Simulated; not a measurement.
Input file:

```
crystal:
  periodic: [false, false, false]
  atoms:
    - {symbol: H, position_ang: [0.918812, -0.613085, 2.163013]}
    - {symbol: Si, position_ang: [1.703239, 0.440934, 0.822712]}
    - {symbol: C, position_ang: [-0.070261, -0.368412, 0.673754]}
    - {symbol: C, position_ang: [-1.161583, -0.446114, -0.266831]}
    - {symbol: C, position_ang: [-1.063511, 0.183821, -1.438344]}
    - {symbol: O, position_ang: [-0.183287, -0.973192, 1.780492]}
    - {symbol: H, position_ang: [1.489581, 1.903155, 0.526909]}
    - {symbol: H, position_ang: [2.438055, -0.007918, -0.414364]}
    - {symbol: H, position_ang: [-2.042315, -1.021044, 0.007674]}
    - {symbol: H, position_ang: [-1.859016, 0.152457, -2.174057]}
    - {symbol: H, position_ang: [-0.169615, 0.749399, -1.680858]}
basis:
  gaussian: {orbitals: def2-TZVPP}
hamiltonian: {xc: pbe0, dispersion: d4}
output: {orbitals: {seedname: orbitals}}
```

Command:

```sh
dft run in.yaml --threads 4 --pin off --events-out ev --progress --plain --max-ram 9574MiB
```

A transition-state structure; geometry: PBE0-D4/def2-TZVP.

The calculation used an electronic-structure code, RKS PBE0-D4/def2-TZVPP.

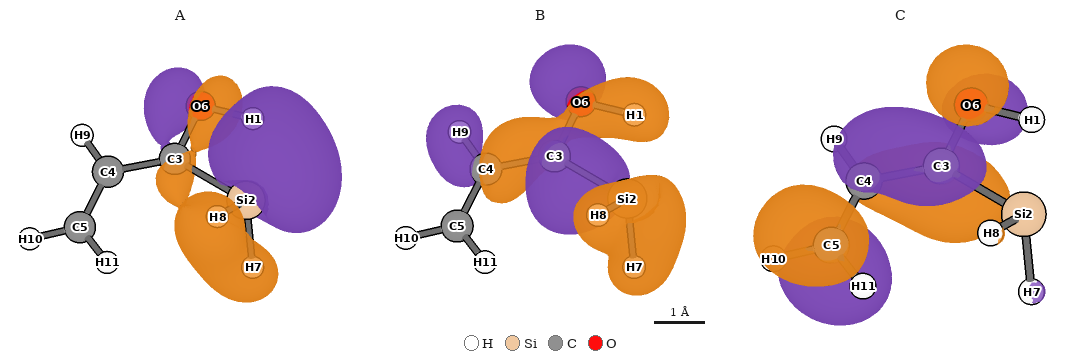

C$_{3}$H$_{6}$OSi. Three frontier orbitals at ±0.1 Å⁻³ᐟ² (orange and purple are the two phases), in no order.

Question: Which picture is the HOMO−1, the HOMO and the LUMO?

Answer: B is the HOMO−1 (−8.52 eV). Its weight (Hirshfeld) is mainly on C3 (about 30 %), Si2 (about 25 %), O6 (about 20 %) and C4 (about 10 %). A is the HOMO (−5.99 eV). Its weight (Hirshfeld) is mainly on Si2 (about 55 %), O6 (about 15 %) and H1 (about 15 %). C is the LUMO (−2.85 eV). Its weight (Hirshfeld) is mainly on C3 (about 30 %), C5 (about 25 %), O6 (about 20 %) and C4 (about 10 %).

Question: What is the HOMO–LUMO gap?

Answer: 3.14 eV between the orbital energies.

The PBE0-D4/def2-TZVPP run behind this (11 atoms in its input) took 3.2 s (wall time) on 4 threads of Intel Xeon Platinum 8488C. The host was shared, and the program was a development build.
